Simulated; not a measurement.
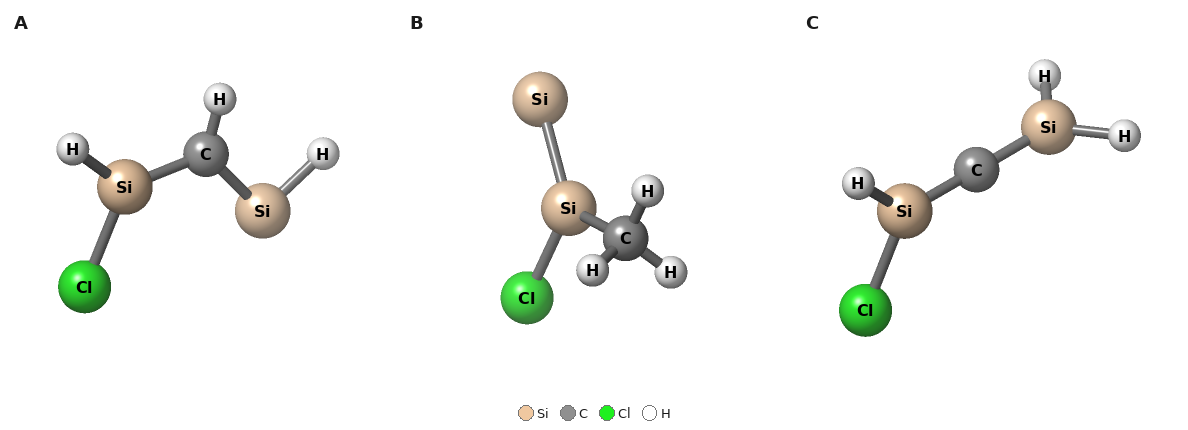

3 stationary structures of one formula. Geometries: PBE0-D4/def2-TZVP. Electronic energies: RHF-CCSD(T) (frozen core)/def2-TZVPP, without zero-point energy. No frequency run is at hand to confirm each as a minimum. Each is one conformer, not always the lowest.

Which is lowest in energy, and by how much?

Answer. B is lowest (Cs); A lies 32.3 kJ/mol above it (Cs), C lies 59.6 kJ/mol above it (Cs).

Cost: 3 timed runs behind this (CCSD(T)/def2-TZVPP) took 44 to 50 s of wall time each, on 2 threads of AMD EPYC 7B13 or Intel Xeon Platinum 8259CL. Shared hosts; development build.
